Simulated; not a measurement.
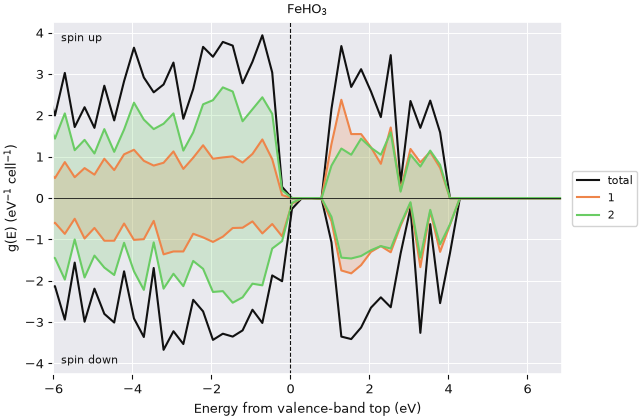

Density of states. Energies are counted from the top of the valence band. The partial curves are projected on Löwdin-orthogonalised atomic shells. Spin-down states are drawn negative.

Calculation on FeHO₃, space group P1, 10 atoms in the cell, a cell with substituted atoms.

Computed with an electronic-structure code: DFT with r2SCAN, PAW plane waves, Ueff = 1.63 eV on Fe d; Ueff = 3.6 eV on O p, spin-polarised, 5×5×4 k mesh.

Question: Assign each number in the legend. The candidates: Fe 3d, O 2p.

Answer: 1 is Fe 3d; 2 is O 2p.

Question: Metal or insulator, going by the density of states?

Answer: There is a gap; over the k points computed it is 0.86 eV.

Gaps of Fe, Co and Ni magnets come out somewhat low on these PAW datasets. The structure was built from a prototype or by substitution, so it need not be a known phase. The cell is at 18 GPa in this functional.

Time and hardware: the run behind this (10 atoms in its input) took 2.1 min of wall time on 2 threads of Arm Neoverse V2, with a peak memory of 0.82 GiB. The host was shared, and the program was a development build.
